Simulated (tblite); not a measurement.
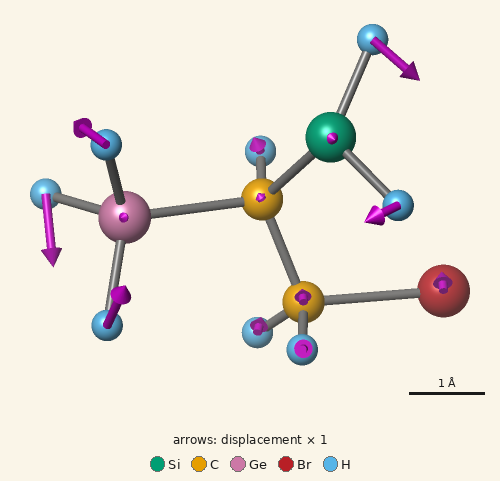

This is a relaxation of C2H8BrGeSi (multiplicity 2). The starting structure is drawn; purple arrows show the displacements, at their true length. The two geometries are superimposed by the best rigid fit.

The picture is a ball-and-stick view, seen at a tilt.

Method: GFN2-xTB geometry optimisation, gas phase (tblite). 

> Describe the change and its energy.

Over 101 geometry steps the energy falls by 34.4 kJ/mol. The largest move after the best rigid fit is that of an H atom, 0.99 Å. By element the largest moves are H 0.99 Å, Br 0.34 Å, C 0.25 Å, Si 0.14 Å, Ge 0.09 Å. Near-neighbour distances that change, for instance: Ge–H 1.562 → 1.493 Å, C–Si 1.848 → 1.911 Å, C–H 1.128 → 1.093 Å, Br–Si 3.400 → 3.431 Å. Among the angles between lasting bonds that change: C–C–H 106.7° → 112.6°, H–C–H 113.4° → 109.1°, Br–C–H 109.4° → 105.6°. Among other motions, groups turn about C–Ge by about 45°, C–Si by about 35°. The run took 0.57 s on 1 thread of Arm Neoverse V2, on a shared host.
